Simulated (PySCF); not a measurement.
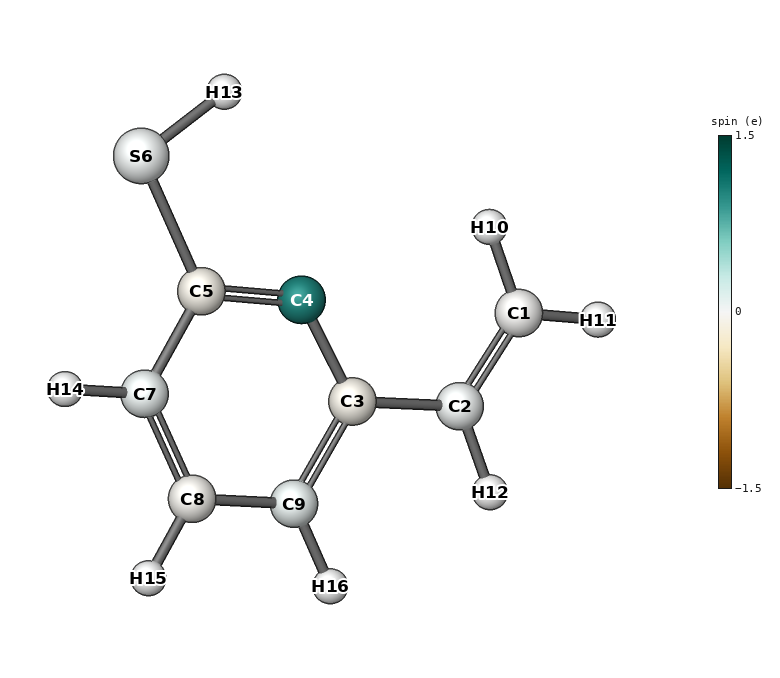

Atoms are coloured by their Mulliken spin populations. The species is neutral and a spin doublet. Computed geometry: GFN2-xTB optimisation. No frequency run is at hand to confirm it as a minimum. Properties computed with UKS B3LYP, pcH-1 on C H S, non-relativistic (PySCF 2.14.0).

Which atom carries the largest spin population?

Answer. C4 (1.02 e).

Which atom has the lowest spin population?

Answer. C3, C5 (−0.08 e); a negative value comes from spin polarisation.

Give the Mulliken spin populations atom by atom.

| atom | value (e) |
| --- | --- |
| C1 | −0.02 |
| C2 | 0.03 |
| C3 | −0.08 |
| C4 | 1.02 |
| C5 | −0.08 |
| S6 | 0.03 |
| C7 | 0.06 |
| C8 | −0.04 |
| C9 | 0.06 |
| H10 | 0.00 |
| H11 | 0.00 |
| H12 | 0.00 |
| H13 | 0.00 |
| H14 | 0.01 |
| H15 | 0.00 |
| H16 | 0.01 |

Mulliken values depend strongly on the basis set.

Run time: the PySCF run behind this (16 atoms in its input) took 2.3 min on one thread of Arm Neoverse V1, with a peak memory of 0.97 GiB. The host was shared, so the time is rough.
